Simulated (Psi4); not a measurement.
Run report: SiH2O2, geometry relaxation (part 1 of 2)

SiH2O2, SMILES O[Si]O, computed with PBE0/def2-TZVP, RKS, dispersion D4 (Psi4 1.11).

The geometry comes from this level: PBE0-D4/def2-TZVP.

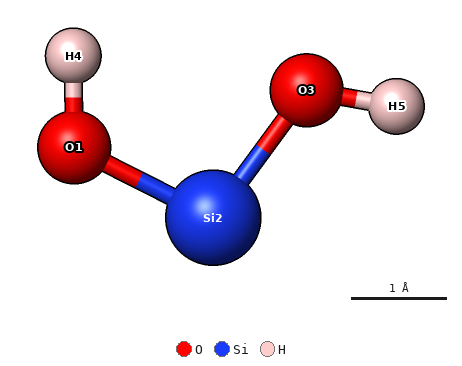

Figure 1. The input geometry (ball-and-stick view, seen on its broad side; atoms are numbered from 1 in the order of the input). Bond lengths as drawn: H–O 0.96 Å and O–Si 1.64 to 1.66 Å.

**Input (run.py)**
```python
import psi4

psi4.set_memory('1600 MB')
psi4.set_num_threads(1)
psi4.core.set_output_file('h2o2si.out', False)

with open('h2o2si.xyz') as f:
    atoms = ''.join(f.readlines()[2:])
m = psi4.geometry('0 1\n' + atoms + '')

psi4.set_options({
    'geom_maxiter': 60,
})

E = psi4.optimize("pbe0-d4/def2-TZVP")
print(f'total energy {E:.8f} hartree = {E * 27.211386:.5f} eV')
print(m.to_string(dtype='xyz', units='Angstrom'))
for k, v in sorted(psi4.core.scalar_variables().items()):
    print(f'{k:45s} {v:18.10f}')
```

**File h2o2si.xyz**
```
5
H2O2Si
O     -1.443200    -0.105600    -0.275000
Si    -0.212000    -0.791300     0.567700
O      1.036000     0.187500     0.068600
H     -1.231900     0.648900    -0.836100
H      1.901100    -0.013100     0.433400
```

Launched with:
```bash
python run.py
```

**What the program printed**
```
gradient() will perform analytic gradient computation.

   => Loading Basis Set <=

    Name: DEF2-TZVP
    Role: ORBITAL
    Keyword: BASIS

   => PBE0-D4(BJ,EEQ)ATM: Empirical Dispersion <=

        a1 =       0.400856
        a2 =       5.029288
       alp =      16.000000
        s6 =       1.000000
        s8 =       1.200655
        s9 =       1.000000
        ga =       3.000000
        gc =       2.000000
        wf =       6.000000

         ---------------------------------------------------------
                                   SCF
                              RKS Reference
                        1 Threads,   1525 MiB Core
         ---------------------------------------------------------

  ==> Geometry <==

    Molecular point group: c1
    Full point group: C1

    Geometry (in Angstrom), charge = 0, multiplicity = 1:

       Center              X                  Y                   Z               Mass
    ------------   -----------------  -----------------  -----------------  -----------------
         O           -1.253310611428     0.220095381311    -0.471431543937    15.994914619570
         SI          -0.022110611428    -0.465604618689     0.371268456063    27.976926534650
         O            1.225889388572     0.513195381311    -0.127831543937    15.994914619570
         H           -1.042010611428     0.974595381311    -1.032531543937     1.007825032230
         H            2.090989388572     0.312595381311     0.236968456063     1.007825032230

  Running in c1 symmetry.

  Rotational constants: A =      0.88367  B =      0.29831  C =      0.22302 [cm^-1]
  Rotational constants: A =  26491.62964  B =   8942.99920  C =   6685.96318 [MHz]
  Nuclear repulsion =  103.646253627355790

  Charge       = 0
  Multiplicity = 1
  Electrons    = 32
  Nalpha       = 16
  Nbeta        = 16

  ==> Algorithm <==

  SCF Algorithm Type is DF.
  DIIS enabled.
  MOM disabled.
  Fractional occupation disabled.
  Guess Type is SAD.
  Energy threshold   = 1.00e-08
  Density threshold  = 1.00e-08
  Integral threshold = 1.00e-12

  ==> Primary Basis <==

  Basis Set: DEF2-TZVP
    Blend: DEF2-TZVP
    Number of shells: 43
    Number of basis functions: 111
    Number of Cartesian functions: 126
    Spherical Harmonics?: true
    Max angular momentum: 3

  ==> DFT Potential <==

   => LibXC <=

    Version 7.1.2

   => Composite Functional: PBE0-D4BJEEQATM <=

    PBE0-d4bjeeqatm Hyb-GGA Exchange-Correlation Functional

    Deriv               =              1
    GGA                 =           TRUE
    Meta                =          FALSE

    Exchange Hybrid     =           TRUE
    MP2 Hybrid          =          FALSE

   => Exchange Functionals <=

    0.7500   Perdew, Burke & Ernzerhof

   => Exact (HF) Exchange <=

    0.2500               HF

   => Correlation Functionals <=

    1.0000   Perdew, Burke & Ernzerhof

   => LibXC Density Thresholds  <==

    XC_HYB_GGA_XC_PBEH:  1.00E-15

   => Molecular Quadrature <=

    Radial Scheme          =       TREUTLER
    Pruning Scheme         =           NONE
    Nuclear Scheme         =       TREUTLER

    Blocking Scheme        =         OCTREE
    BS radius alpha        =              1
    Pruning alpha          =              1
    Radial Points          =             75
    Spherical Points       =            302
    Total Points           =         109193
    Total Blocks           =            862
    Max Points             =            255
    Max Functions          =            110
    Weights Tolerance      =       1.00E-15

   => Loading Basis Set <=

    Name: (DEF2-TZVP AUX)
    Role: JKFIT
    Keyword: DF_BASIS_SCF

  ==> Integral Setup <==

  DFHelper Memory: AOs need 0.032 GiB; user supplied 0.837 GiB.
  SCF_SUBTYPE=INCORE selected. In-core MEM_DF algorithm will be used.
  Using in-core AOs.

  ==> MemDFJK: Density-Fitted J/K Matrices <==

    J tasked:                   Yes
    K tasked:                   Yes
    wK tasked:                   No
    Memory [MiB]:               856
    Algorithm:                 Core
    Schwarz Cutoff:           1E-12
    Mask sparsity (%):       0.9577
    Fitting Condition:        1E-10

   => Auxiliary Basis Set <=

  Basis Set: (DEF2-TZVP AUX)
    Blend: DEF2-UNIVERSAL-JKFIT
    Number of shells: 100
    Number of basis functions: 318
    Number of Cartesian functions: 381
    Spherical Harmonics?: true
    Max angular momentum: 4

  Cached 100.0% of DFT collocation blocks in 0.281 [GiB].

  Minimum eigenvalue in the overlap matrix is 3.1066953457E-03.
  Reciprocal condition number of the overlap matrix is 5.6041824515E-04.
    Using symmetric orthogonalization.

  ==> Pre-Iterations <==

  SCF Guess: Superposition of Atomic Densities via on-the-fly atomic UHF (no occupation information).

   -------------------------
    Irrep   Nso     Nmo
   -------------------------
     A        111     111
   -------------------------
    Total     111     111
   -------------------------

  ==> Iterations <==

                           Total Energy        Delta E     RMS |[F,P]|

   @DF-RKS iter SAD:  -440.34840232597645   -4.40348e+02   0.00000e+00
   @DF-RKS iter   1:  -440.69175672474404   -3.43354e-01   8.65577e-03 ADIIS/DIIS
   @DF-RKS iter   2:  -440.07271708731815    6.19040e-01   1.39609e-02 ADIIS/DIIS
   @DF-RKS iter   3:  -441.00230172875519   -9.29585e-01   9.61914e-04 ADIIS/DIIS
   @DF-RKS iter   4:  -441.00637575959740   -4.07403e-03   2.50211e-04 ADIIS/DIIS
   @DF-RKS iter   5:  -441.00660566164925   -2.29902e-04   1.06714e-04 ADIIS/DIIS
   @DF-RKS iter   6:  -441.00665114903342   -4.54874e-05   3.65328e-05 DIIS
   @DF-RKS iter   7:  -441.00665705991275   -5.91088e-06   4.29789e-06 DIIS
   @DF-RKS iter   8:  -441.00665714868302   -8.87703e-08   5.96286e-07 DIIS
   @DF-RKS iter   9:  -441.00665715068146   -1.99844e-09   1.17765e-07 DIIS
   @DF-RKS iter  10:  -441.00665715074985   -6.83826e-11   1.89367e-08 DIIS
   @DF-RKS iter  11:  -441.00665715075223   -2.38742e-12   3.80326e-09 DIIS
  Energy and wave function converged.

  ==> Post-Iterations <==

   Electrons on quadrature grid:
      Ntotal   =   31.9999998946 ; deviation = -1.054e-07

    Orbital Energies [Eh]
    ---------------------

    Doubly Occupied:

       1A    -66.272666     2A    -19.221099     3A    -19.215166
       4A     -5.346584     5A     -3.682771     6A     -3.679833
       7A     -3.676271     8A     -1.053916     9A     -1.026943
      10A     -0.584646    11A     -0.543095    12A     -0.423283
      13A     -0.392829    14A     -0.386334    15A     -0.351926
      16A     -0.260634

    Virtual:

      17A     -0.039933    18A      0.018998    19A      0.039267
      20A      0.091642    21A      0.101467    22A      0.201169
      23A      0.207841    24A      0.242468    25A      0.272796
      26A      0.290780    27A      0.300175    28A      0.326938
      29A      0.380131    30A      0.403654    31A      0.443362
      32A      0.490020    33A      0.500975    34A      0.517931
      35A      0.541185    36A      0.568605    37A      0.615660
      38A      0.659606    39A      0.745969    40A      0.752887
      41A      0.914246    42A      0.948706    43A      0.966791
      44A      0.975476    45A      1.015540    46A      1.028243
      47A      1.078921    48A      1.110590    49A      1.113324
      50A      1.148760    51A      1.246084    52A      1.282430
      53A      1.295357    54A      1.300321    55A      1.416261
      56A      1.447374    57A      1.564504    58A      1.604219
      59A      1.703901    60A      1.758120    61A      1.799886
      62A      1.896713    63A      1.915908    64A      1.974588
      65A      2.000761    66A      2.138586    67A      2.187464
      68A      2.255992    69A      2.297677    70A      2.357352
      71A      2.454169    72A      2.673599    73A      2.684697
      74A      2.705277    75A      2.736968    76A      2.862765
      77A      2.921796    78A      3.313769    79A      3.345140
      80A      3.827716    81A      3.830990    82A      5.094081
      83A      5.130303    84A      5.146214    85A      5.149399
      86A      5.160612    87A      5.186421    88A      5.202870
      89A      5.213227    90A      5.391956    91A      5.423177
      92A      5.440903    93A      5.491969    94A      6.089391
      95A      6.175619    96A      6.215655    97A      6.334828
      98A      6.399266    99A      6.403045   100A      6.504126
     101A      6.552929   102A      6.566590   103A      6.568794
     104A      6.622279   105A      6.786666   106A      6.935389
     107A      7.029649   108A      7.045518   109A     10.883110
     110A     43.452434   111A     43.556457

    Final Occupation by Irrep:
              A
    DOCC [    16 ]
    NA   [    16 ]
    NB   [    16 ]

  @DF-RKS Final Energy:  -441.00665715075223

   => Energetics <=

    Nuclear Repulsion Energy =            103.6462536273557902
    One-Electron Energy =                -816.3039982378513741
    Two-Electron Energy =                 300.8802482700519931
    DFT Exchange-Correlation Energy =     -29.2270161923456868
    Empirical Dispersion Energy =          -0.0021446179629736
    VV10 Nonlocal Energy =                  0.0000000000000000
    Total Energy =                       -441.0066571507522326

Computation Completed

Properties will be evaluated at   0.000000,   0.000000,   0.000000 [a0]

Properties computed using the SCF density matrix

 Multipole Moments:

 ------------------------------------------------------------------------------------
     Multipole            Electronic (a.u.)      Nuclear  (a.u.)        Total (a.u.)
 ------------------------------------------------------------------------------------

 L = 1.  Multiply by 2.5417464519 to convert [e a0] to [Debye]
 Dipole X            :         -0.2999166            0.9827718            0.6828552
 Dipole Y            :         -0.9273457            1.2000747            0.2727290
 Dipole Z            :          0.6796251           -0.7406014           -0.0609763
 Magnitude           :                                                    0.7378282

 ------------------------------------------------------------------------------------

	total time  =          6 seconds =       0.10 minutes
```

Time and hardware: the Psi4 run behind this (5 atoms in its input) took 8.7 s of wall time on one thread of Intel Xeon 6975P-C (Granite Rapids). The host was shared with other jobs, which can slow a run.
